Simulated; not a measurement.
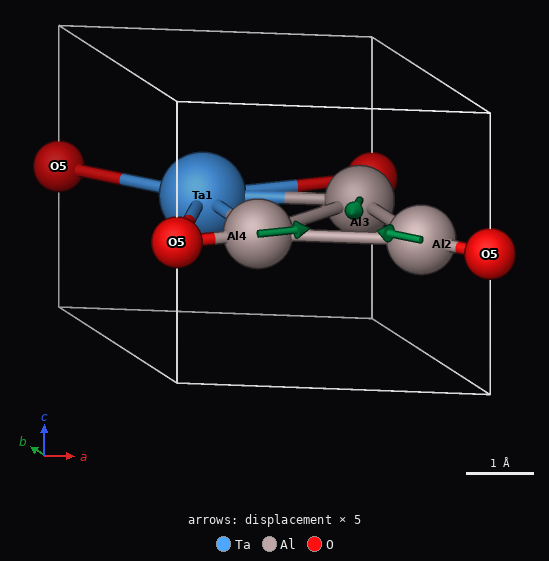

A relaxation of crystalline TaAl3O (a generated structure, set up in P-6m2) (coarse preliminary run). The starting structure is drawn; green arrows show the displacements (the part carried along by the change of the cell is left out), magnified 5 times.

The picture is a ball-and-stick view of the cell of the calculation, seen slightly off an axis.

All numbers below come from DFT PBE, scalar-relativistic, plane waves, PAW.

The input:
```yaml
crystal:
  lattice:
    - [4.76124266, 0.0, 0.0]
    - [-2.38062133, 4.1233571, 0.0]
    - [0.0, 0.0, 4.38849655]
  atoms:
    - { symbol: Ta, position: [0.33333333, 0.66666667, 0.5], spin: 1.0 }
    - { symbol: Al, position: [0.84037363, 0.15962637, 0.5] }
    - { symbol: Al, position: [0.84037363, 0.68074726, 0.5] }
    - { symbol: Al, position: [0.31925274, 0.15962637, 0.5] }
    - { symbol: O, position: [0.0, 0.0, 0.5] }
basis:
  ecutwfc: 420
kpoints:
  mp_grid: { grid: [6, 6, 4] }
hamiltonian:
  xc: pbe
scf:
  occupations: { method: gaussian, width: 0.1 }
  lower_state_search: "off"
output:
  forces: true
  stress: true
  eigenvalues: true
  populations: true
magnetization:
  spin_polarized: true
relax:
  adjacent_minimum: "off"
  f_tol: 0.04
  max_steps: 70
  cell: { stress_tol: 0.4 }
```

Run as
```bash
dft run input.yaml --threads 1 --pin off --max-ram 2560MiB --backend cpu --events-out ev --progress --plain --runs-dir out
```

Q: Which element moves most?

A: Aluminium: up to 0.17 Å, against 0.00 Å for oxygen.

Q: What did the optimiser do to the structure, and how much energy did it gain?

A: The largest moves relative to the cell, 0.17 Å, are those of Al2, Al3 and Al4. Al2 goes along [−1 1 0]. O and Ta stay in place. The drawn cell changes as follows: a = b 4.761 → 5.811 Å (+22.1 %), c 4.388 → 2.896 Å (−34.0 %); the volume changes by −1.7 %. Some distances before and after: Ta1–Ta1 4.388 → 2.896 Å, Al2–Al3 2.280 → 3.081 Å, Ta1–O5 2.749 → 3.355 Å, Ta1–Al2 2.381 → 2.907 Å. The space group stays P-6m2 (No. 187). After 11 accepted moves (14 points after the start) the energy has fallen by 4582 meV per atom. Largest force component: 33 eV/Å at the start, 0.0035 eV/Å at the end. The pressure goes from 113.86 to 0.09 GPa. The line search rejected the trial step at point 9 of the run, counted from 0. At 2 points the geometry stayed and the basis and grid were re-selected for the new cell (energy shift of 37.8 meV per atom at most each time). The program noted that the starting moments weren't kept. The run may lie on a higher electronic state than the lowest, so the end point isn't shown to be the ground-state structure. The run took 5.1 min on 1 thread of Arm Neoverse V1, on a shared host, peak memory 0.4 GiB.

Limits of the set-up: without a dispersion correction the spacing of layers or molecules that only dispersion holds together is unreliable.
